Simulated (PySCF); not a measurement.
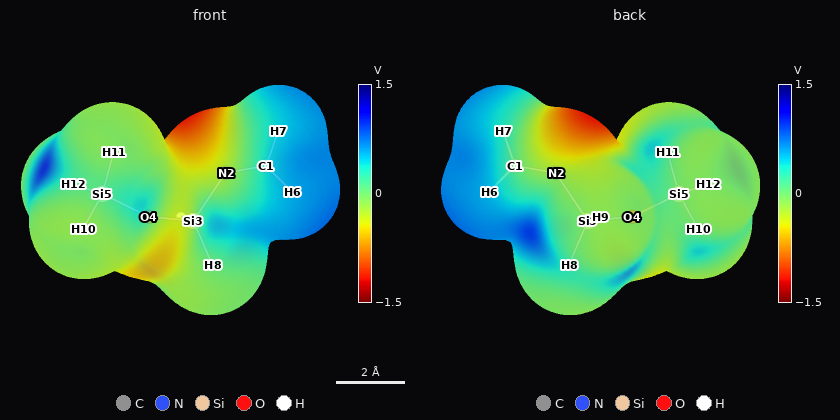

The picture shows: CH7NOSi2 (SMILES C=N[SiH2]O[SiH3]). The electrostatic potential painted on the density surface at 0.001 e/bohr³, seen from the front and from behind; red is negative and blue positive.

Geometry: GFN2-xTB.

These are results of PBE0/def2-SVPD, SCF density, gas phase in PySCF, not measurements.

```yaml
atoms:
  - { symbol: C, position_ang: [2.4925, 0.8210, 0.4590] }
  - { symbol: N, position_ang: [1.4071, 0.5766, -0.1003] }
  - { symbol: Si, position_ang: [0.5210, -0.8633, -0.4448] }
  - { symbol: O, position_ang: [-0.9989, -0.5904, 0.0362] }
  - { symbol: Si, position_ang: [-2.4308, 0.1628, 0.0483] }
  - { symbol: H, position_ang: [3.1517, 0.0685, 0.9051] }
  - { symbol: H, position_ang: [2.8413, 1.8500, 0.5237] }
  - { symbol: H, position_ang: [0.8803, -2.0860, 0.2709] }
  - { symbol: H, position_ang: [0.5828, -0.9702, -1.8988] }
  - { symbol: H, position_ang: [-3.2730, -0.7176, 0.8555] }
  - { symbol: H, position_ang: [-2.2638, 1.4843, 0.6494] }
  - { symbol: H, position_ang: [-2.9089, 0.2636, -1.3302] }
```

Describe the electrostatic potential map.

Answer. The most negative region (about −1.1 V, or −25 kcal/mol for a unit charge) lies over N2, the most positive (about +0.9 V, or +21 kcal/mol for a unit charge) over Si3 and Si5. N2 is a likely acceptor of a hydrogen bond.

How polar is the molecule by this calculation?

Answer. Its dipole moment is 1.47 D.

A run of the TDDFT PBE0/def2-SVPD calculation behind this (12 atoms in its input) needed 20 s (wall time) on one thread of Intel Xeon Platinum 8488C, with a peak memory of 0.71 GiB. The host was shared, so the time is rough.
